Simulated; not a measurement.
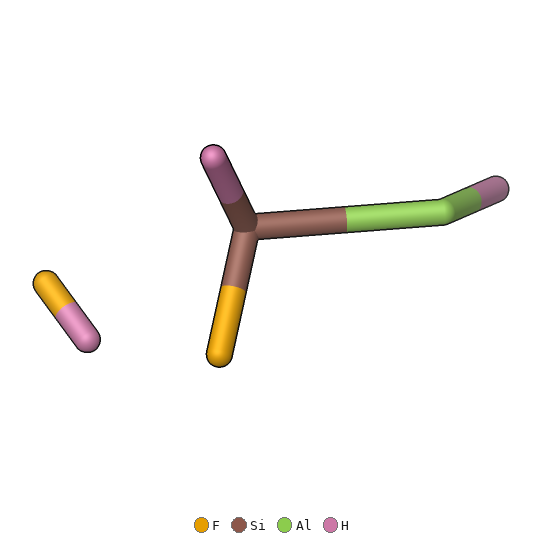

The geometry was computed by an optimisation with PBE-D4/def2-SVP. No frequency run is at hand to confirm it as a minimum. Properties computed with RKS PBE-D4/def2-SVP.

What does the calculation give?

The species is AlF₂H₃Si.
- dipole moment: 1.69 D
- dispersion correction: −12.8 kJ/mol

The run behind this (7 atoms in its input) took 44 s of wall time on 2 threads of Arm Neoverse V2. The host was shared, and the program was a development build.
